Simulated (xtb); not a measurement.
## Run report: CH9NSn2, energy and gradient calculation

- system: CH9NSn2 ((H3Sn)2NMe)
- method: GFN1-xTB (xtb 6.7.1 later snapshot)

The geometry was optimised with GFN1-xTB.

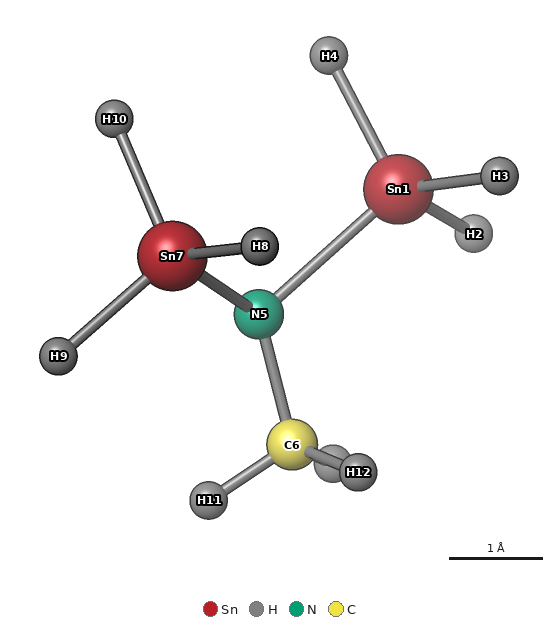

*The structure (ball-and-stick view, seen at a tilt; atoms are numbered from 1 in the order of the input). Sticks mark near contacts.*

Results in brief

| quantity | value |
| --- | --- |
| outcome | converged |
| electrons treated | 26 |
| total energy | −15.084651 hartree |
| dispersion energy | −0.004975 hartree |
| basis functions | 46 |
| largest force | 0.002 eV/Å |
| HOMO | −10.28 eV |
| LUMO | −5.74 eV |
| dipole moment | 1.87 D |
| hardware | 1 thread of Arm Neoverse N1, 16 GiB of memory available, shared host |
| peak memory | 0.075 GiB |

Settings noted for this run: method = gfn1-xtb; task = gradient; x = {"accuracy": 30}; geo = {"prev": "A"}. These settings are looser than, or depart from, a standard set-up, so the numbers are not reference values for this system.

The input (mol.xyz)
```
13
CH9NSn2
Sn    -0.08492600    -0.56219000     1.71116400
H     -1.16906500    -1.76246800     2.10781400
H     -0.55196900     0.85065700     2.45942000
H      1.43392300    -0.99237500     2.20243600
N     -0.00065800    -0.52516400    -0.33004900
C     -1.27180000    -0.49553300    -1.03946100
Sn     1.32105000     0.97742000    -0.74269300
H      0.94254300     2.48406000    -0.14189700
H      1.41259700     1.06976000    -2.40290600
H      2.76770700     0.46580000    -0.12722500
H     -1.07944600    -0.52595900    -2.11430000
H     -1.86697200     0.39429900    -0.81881900
H     -1.85299500    -1.37830600    -0.76348600
```

File .CHRG
```
0
```

File .UHF
```
0
```

Command:
```bash
xtb mol.xyz --gfn1 --grad --acc 30 > out.txt
```

The program's output
```
* xtb version 6.7.1
   ID    Z sym.   atoms
    1   50 Sn     1, 7
    2    1 H      2-4, 8-13
    3    7 N      5
    4    6 C      6

           -------------------------------------------------
          |                Calculation Setup                |
           -------------------------------------------------

          program call               : xtb mol.xyz --gfn1 --grad --acc 30
          coordinate file            : mol.xyz
          omp threads                :                     1

########################################################################
[WARNING] Please study the warnings concerning your input carefully
-1- prog_main_parseArguments: The use of '--gfn1' is discouraged, please use '--gfn 1' next time
########################################################################

           -------------------------------------------------
          |                 G F N 1 - x T B                 |
           -------------------------------------------------

      * Hamiltonian:
        H0-scaling (s, p, d)           1.850000    2.250000    2.000000
        zeta-weighting                 0.000000
      * Dispersion:
        s8                             2.400000
        a1                             0.630000
        a2                             5.000000
        s9                             0.000000
      * Repulsion:
        kExp                           1.500000
        rExp                           1.000000
      * Coulomb:
        alpha                          2.000000
        third order                    atomic
        anisotropic                    false
      * Halogen bond correction:
        rad-scale                      1.300000
        damping                        0.440000

          ...................................................
          :                      SETUP                      :
          :.................................................:
          :  # basis functions                  46          :
          :  # atomic orbitals                  44          :
          :  # shells                           28          :
          :  # electrons                        26          :
          :  # halogen bonds                     0          :
          :  max. iterations                   250          :
          :  Hamiltonian                  GFN1-xTB          :
          :  restarted?                      false          :
          :  GBSA solvation                  false          :
          :  PC potential                    false          :
          :  electronic temp.          300.0000000     K    :
          :  accuracy                   30.0000000          :
          :  -> integral cutoff          0.2000000E+02      :
          :  -> integral neglect         0.3000000E-06      :
          :  -> SCF convergence          0.3000000E-04 Eh   :
          :  -> wf. convergence          0.6000000E-03 e    :
          :  Broyden damping             0.4000000          :
          :  net charge                          0          :
          :  unpaired electrons                  0          :
          ...................................................

 iter      E             dE          RMSdq      gap      omega  full diag
   1    -15.1386731 -0.151387E+02  0.437E+00    4.02       0.0  T
   2    -15.1664615 -0.277883E-01  0.304E+00    4.82       1.0  T
   3    -15.1624057  0.405576E-02  0.125E+00    4.23       1.0  T
   4    -15.1741670 -0.117613E-01  0.152E-01    4.55       1.0  T
   5    -15.1742734 -0.106333E-03  0.131E-02    4.53       2.1  T
   6    -15.1742750 -0.161105E-05  0.498E-03    4.54       5.6  T
   7    -15.1742751 -0.117197E-06  0.905E-04    4.54      30.6  T

   *** convergence criteria satisfied after 7 iterations ***

         #    Occupation            Energy/Eh            Energy/eV
      -------------------------------------------------------------
         1        2.0000           -0.9290074             -25.2796
       ...           ...                  ...                  ...
         7        2.0000           -0.4887977             -13.3009
         8        2.0000           -0.4755401             -12.9401
         9        2.0000           -0.4677993             -12.7295
        10        2.0000           -0.4639644             -12.6251
        11        2.0000           -0.4617462             -12.5648
        12        2.0000           -0.4084757             -11.1152
        13        2.0000           -0.3778066             -10.2806 (HOMO)
        14                         -0.2111071              -5.7445 (LUMO)
        15                         -0.1646686              -4.4809
        16                         -0.1639131              -4.4603
        17                         -0.1343948              -3.6571
        18                         -0.1226762              -3.3382
       ...                                ...                  ...
        44                          1.5985380              43.4984
      -------------------------------------------------------------
                  HL-Gap            0.1666995 Eh            4.5361 eV
             Fermi-level           -0.2944568 Eh           -8.0126 eV

 SCC (total)                   0 d,  0 h,  0 min,  0.015 sec
 SCC setup                      ...        0 min,  0.000 sec (  0.785%)
 Dispersion                     ...        0 min,  0.000 sec (  0.346%)
 classical contributions        ...        0 min,  0.000 sec (  0.090%)
 integral evaluation            ...        0 min,  0.003 sec ( 23.599%)
 iterations                     ...        0 min,  0.004 sec ( 24.625%)
 molecular gradient             ...        0 min,  0.007 sec ( 49.102%)
 printout                       ...        0 min,  0.000 sec (  1.360%)

         :::::::::::::::::::::::::::::::::::::::::::::::::::::
         ::                     SUMMARY                     ::
         :::::::::::::::::::::::::::::::::::::::::::::::::::::
         :: total energy             -15.084651179901 Eh    ::
         :: gradient norm              0.000057491348 Eh/a0 ::
         :: HOMO-LUMO gap              4.536124466738 eV    ::
         ::.................................................::
         :: SCC energy               -15.174275102091 Eh    ::
         :: -> electrostatic           0.018392089701 Eh    ::
         :: repulsion energy           0.094599090382 Eh    ::
         :: dispersion energy         -0.004975168192 Eh    ::
         :: halogen bond corr.         0.000000000000 Eh    ::
         :: add. restraining           0.000000000000 Eh    ::
         :: total charge               0.000000000000 e     ::
         :::::::::::::::::::::::::::::::::::::::::::::::::::::

           -------------------------------------------------
          |                Property Printout                |
           -------------------------------------------------

    * Orbital Energies and Occupations

         #    Occupation            Energy/Eh            Energy/eV
      -------------------------------------------------------------
         1        2.0000           -0.9290074             -25.2796
         2        2.0000           -0.9156346             -24.9157
         3        2.0000           -0.6867234             -18.6867
         4        2.0000           -0.5976630             -16.2632
         5        2.0000           -0.5149379             -14.0122
         6        2.0000           -0.5137388             -13.9795
         7        2.0000           -0.4887977             -13.3009
         8        2.0000           -0.4755401             -12.9401
         9        2.0000           -0.4677993             -12.7295
        10        2.0000           -0.4639644             -12.6251
        11        2.0000           -0.4617462             -12.5648
        12        2.0000           -0.4084757             -11.1152
        13        2.0000           -0.3778066             -10.2806 (HOMO)
        14                         -0.2111071              -5.7445 (LUMO)
        15                         -0.1646686              -4.4809
        16                         -0.1639131              -4.4603
        17                         -0.1343948              -3.6571
        18                         -0.1226762              -3.3382
        19                         -0.1188880              -3.2351
        20                         -0.1187454              -3.2312
        21                         -0.0922846              -2.5112
        22                         -0.0787666              -2.1433
        23                         -0.0733705              -1.9965
        24                         -0.0730654              -1.9882
       ...                                ...                  ...
        44                          1.5985380              43.4984
      -------------------------------------------------------------
                  HL-Gap            0.1666995 Eh            4.5361 eV
             Fermi-level           -0.2944568 Eh           -8.0126 eV

  Mulliken/CM5 charges         n(s)   n(p)   n(d)
     1      0.10666  0.02828   1.892  1.862  0.139
     2      0.01030  0.06332   0.990  0.000  0.000
     3      0.00780  0.06045   0.992  0.000  0.000
     4      0.01267  0.06766   0.987  0.000  0.000
     5     -0.36618 -0.62719   1.562  3.804  0.000
     6      0.06384 -0.02420   0.986  2.950  0.000
     7      0.10663  0.02826   1.892  1.862  0.139
     8      0.00776  0.06041   0.992  0.000  0.000
     9      0.01035  0.06338   0.990  0.000  0.000
    10      0.01265  0.06764   0.987  0.000  0.000
    11      0.01116  0.07300   0.989  0.000  0.000
    12      0.00519  0.06599   0.995  0.000  0.000
    13      0.01117  0.07301   0.989  0.000  0.000

Wiberg/Mayer (AO) data.
largest (>0.10) Wiberg bond orders for each atom

 ---------------------------------------------------------------------------
     #   Z sym  total        # sym  WBO       # sym  WBO       # sym  WBO
 ---------------------------------------------------------------------------
     1  50      2.925 --     5      0.828     4      0.726     2      0.707
                             3      0.705
     2   1      0.999 --     1      0.707
     3   1      1.002 --     1      0.705     5      0.101
     4   1      1.002 --     1      0.726
     5   7      3.204 --     6      0.993     7      0.828     1      0.828
                             8      0.101     3      0.101
     6   6      3.980 --    12      0.997     5      0.993    11      0.991
                            13      0.991
     7  50      2.925 --     5      0.828    10      0.726     9      0.707
                             8      0.705
     8   1      1.002 --     7      0.705     5      0.101
     9   1      0.999 --     7      0.707
    10   1      1.002 --     7      0.726
    11   1      1.016 --     6      0.991
    12   1      1.007 --     6      0.997
    13   1      1.016 --     6      0.991
 ---------------------------------------------------------------------------

Topologies differ in total number of bonds
Writing topology from bond orders to xtbtopo.mol

 dipole moment from electron density (au)
     X       Y       Z
  -0.1938   0.6469   0.2947  total (Debye):    1.873

           -------------------------------------------------
          | TOTAL ENERGY              -15.084651179901 Eh   |
          | GRADIENT NORM               0.000057491348 Eh/α |
          | HOMO-LUMO GAP               4.536124466738 eV   |
           -------------------------------------------------

------------------------------------------------------------------------
------------------------------------------------------------------------
 total:
 *  cpu-time:     0 d,  0 h,  0 min,  0.024 sec
 * ratio c/w:     1.000 speedup
 SCF:
 *  cpu-time:     0 d,  0 h,  0 min,  0.015 sec
 * ratio c/w:     1.000 speedup
```

Standard error
```
normal termination of xtb
```
